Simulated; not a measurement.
## Electronic structure of C16H30CoN2O4 (Co(tmeda)(acac)2) (quartet) in real space

Input file:

```
crystal:
  periodic: [false, false, false]
  atoms:
    - {symbol: Co, position_ang: [0.132872, 0.001492, 0.133182]}
    - {symbol: N, position_ang: [0.281488, -0.163347, 2.359475]}
    - {symbol: C, position_ang: [-0.173054, 1.094127, 2.964799]}
    - {symbol: C, position_ang: [-0.544984, -1.278899, 2.838450]}
    - {symbol: C, position_ang: [1.713929, -0.409046, 2.592868]}
    - {symbol: C, position_ang: [2.595757, 0.457571, 1.696699]}
    - {symbol: N, position_ang: [2.357894, 0.193203, 0.268360]}
    - {symbol: C, position_ang: [2.975087, -1.062368, -0.175308]}
    - {symbol: C, position_ang: [2.820025, 1.304736, -0.572963]}
    - {symbol: H, position_ang: [-0.089737, 1.061473, 4.078846]}
    - {symbol: H, position_ang: [-1.229725, 1.267017, 2.686461]}
    - {symbol: H, position_ang: [0.409205, 1.947719, 2.573955]}
    - {symbol: H, position_ang: [-0.468534, -1.402339, 3.946313]}
    - {symbol: H, position_ang: [-0.231059, -2.206268, 2.326138]}
    - {symbol: H, position_ang: [-1.598241, -1.083023, 2.561884]}
    - {symbol: H, position_ang: [1.905125, -1.480832, 2.385092]}
    - {symbol: H, position_ang: [1.988139, -0.236855, 3.663836]}
    - {symbol: H, position_ang: [3.669986, 0.300590, 1.967253]}
    - {symbol: H, position_ang: [2.376774, 1.529012, 1.876973]}
    - {symbol: H, position_ang: [4.089110, -1.016181, -0.098361]}
    - {symbol: H, position_ang: [2.693201, -1.250295, -1.228472]}
    - {symbol: H, position_ang: [2.597029, -1.913692, 0.418598]}
    - {symbol: H, position_ang: [3.926815, 1.441343, -0.503780]}
    - {symbol: H, position_ang: [2.540194, 1.094146, -1.622514]}
    - {symbol: H, position_ang: [2.298994, 2.229769, -0.266605]}
    - {symbol: O, position_ang: [-1.898332, -0.066255, 0.206209]}
    - {symbol: C, position_ang: [-2.658501, 0.850464, -0.252865]}
    - {symbol: C, position_ang: [-4.102943, 0.450287, -0.488477]}
    - {symbol: C, position_ang: [-2.252679, 2.178979, -0.541957]}
    - {symbol: C, position_ang: [-0.956402, 2.700615, -0.317258]}
    - {symbol: C, position_ang: [-0.684389, 4.159885, -0.629821]}
    - {symbol: O, position_ang: [0.036430, 2.041890, 0.151045]}
    - {symbol: H, position_ang: [-4.732659, 1.281935, -0.856229]}
    - {symbol: H, position_ang: [-4.130294, -0.380867, -1.223460]}
    - {symbol: H, position_ang: [-4.535969, 0.052506, 0.452343]}
    - {symbol: H, position_ang: [-3.013796, 2.867762, -0.934277]}
    - {symbol: H, position_ang: [-1.587605, 4.713976, -0.946939]}
    - {symbol: H, position_ang: [0.075697, 4.222173, -1.436860]}
    - {symbol: H, position_ang: [-0.244662, 4.655826, 0.259909]}
    - {symbol: O, position_ang: [0.174072, -2.039353, 0.059486]}
    - {symbol: C, position_ang: [-0.289192, -2.715103, -0.924315]}
    - {symbol: C, position_ang: [-0.580388, -4.175557, -0.635318]}
    - {symbol: C, position_ang: [-0.526588, -2.210567, -2.225033]}
    - {symbol: C, position_ang: [-0.257248, -0.882703, -2.646477]}
    - {symbol: C, position_ang: [-0.505169, -0.501199, -4.093898]}
    - {symbol: O, position_ang: [0.193937, 0.047971, -1.898673]}
    - {symbol: H, position_ang: [-0.896724, -4.742895, -1.530544]}
    - {symbol: H, position_ang: [0.319295, -4.655157, -0.197665]}
    - {symbol: H, position_ang: [-1.380624, -4.241118, 0.131639]}
    - {symbol: H, position_ang: [-0.913378, -2.912557, -2.976859]}
    - {symbol: H, position_ang: [-0.864721, -1.344379, -4.712905]}
    - {symbol: H, position_ang: [0.428011, -0.095256, -4.535865]}
    - {symbol: H, position_ang: [-1.251488, 0.319624, -4.126114]}
basis:
  gaussian: {orbitals: def2-TZVP, fitting: {mean_field: def2-universal-jkfit}, initial_orbitals: start.molden}
magnetization: {spin_polarized: true, initial_magnetization: 3}
hamiltonian: {xc: pbe0, dispersion: d4}
scf: {omitted_lower_state_checks: [starts]}
output: {orbitals: {seedname: orbitals}}
```

Launched as:

```sh
dft run in.yaml --threads 2 --pin off --events-out ev --progress --plain --max-ram 32768MiB --backend cuda --devices 0, --max-vram 18GiB
```

Geometry: PBE-D4/def2-SVP.

These are results of UKS PBE0-D4/def2-TZVP, not measurements.

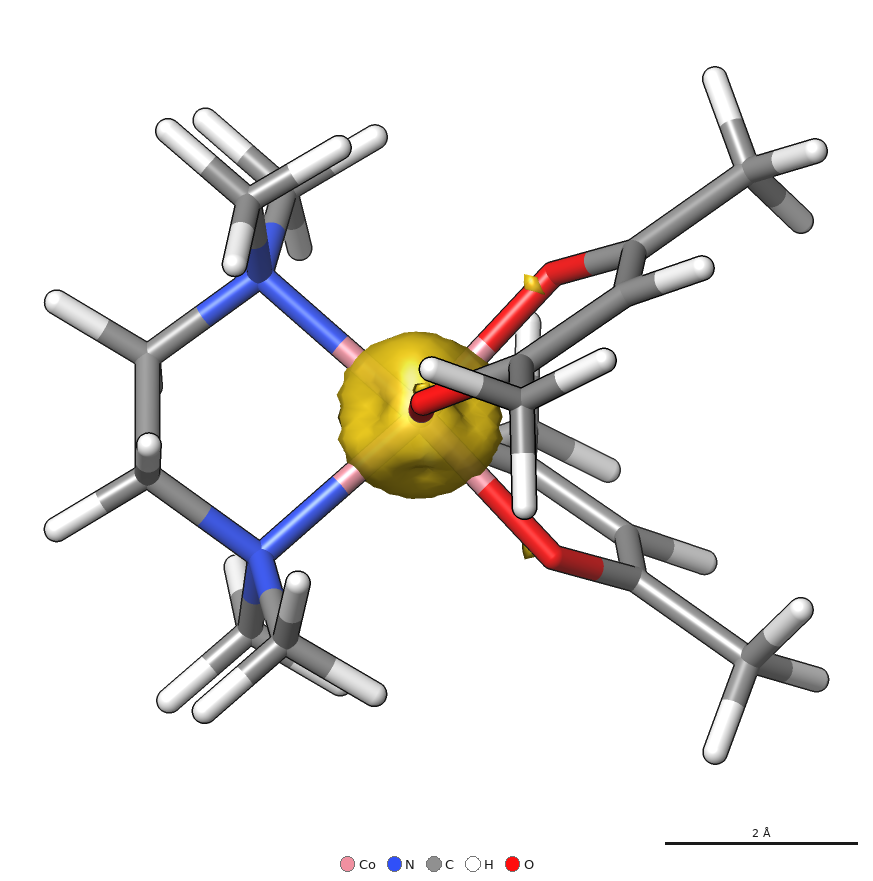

Figure 1. Isosurfaces of the spin density (α minus β) at +0.15 (yellow) and −0.15 e/Å³ (cyan), seen from one side.

Describe the spin distribution.

The unpaired spin (3 electrons) lies mostly on Co1 (about 2.7), in electrons by Hirshfeld's partition. Only one sign reaches the isovalue.

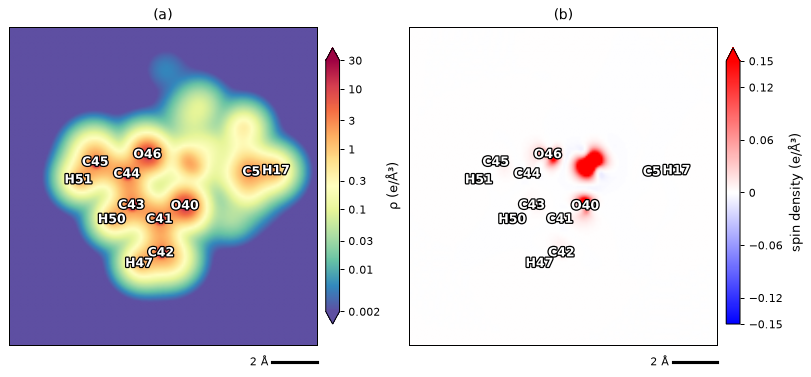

Figure 2. (a) electron density; (b) spin density (α minus β) on the plane of atoms C41, C43 and C44.

Read the bonding off the picture.

- Atoms in the plane: C, H and O.
- C–O (1.28 Å): the density is about 2.9 e/Å³ at the midpoint.
- C–C (1.42 Å): ρ is about 2.1 e/Å³ halfway.
- C–H (1.12 Å): ρ at the midpoint is about 1.9 e/Å³.
- C–C (1.52 Å): ρ at the midpoint is about 1.7 e/Å³.

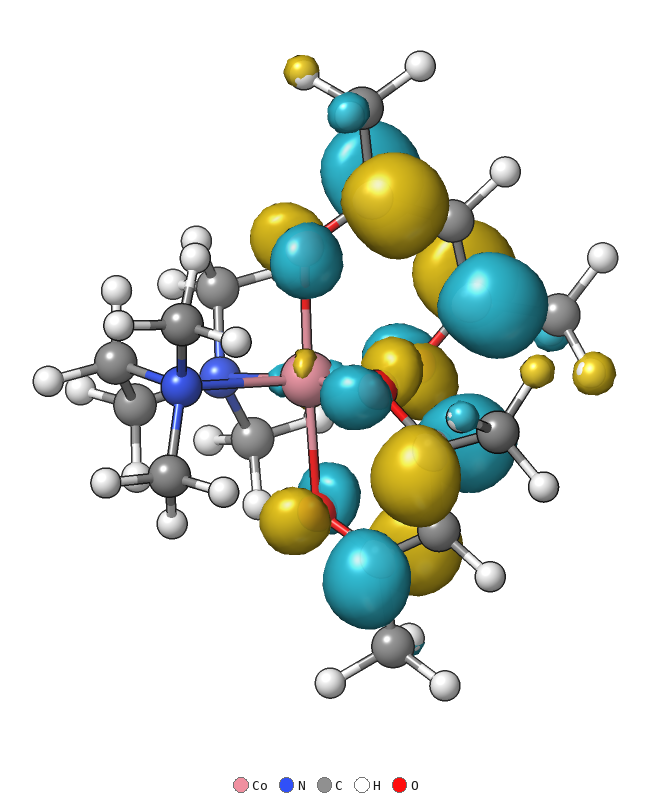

Figure 3. The LUMO (α) at ±0.1 Å⁻³ᐟ² (yellow and cyan are the two phases), seen at a tilt.

Describe this orbital and give its energy.

By Hirshfeld shares it lies mainly on C27 (about 10 %), C44 (about 10 %), C41 (about 10 %), C30 (about 10 %), O26 (about 5 %) and O46 (about 5 %). Its energy is −0.60 eV.

The PBE0-D4/def2-TZVP single point behind this (53 atoms in its input) took 23 s on one NVIDIA H100 GPU, with 2 threads of AMD EPYC 7R13. The host and GPU were shared, so the time is rough. The program was a development build.
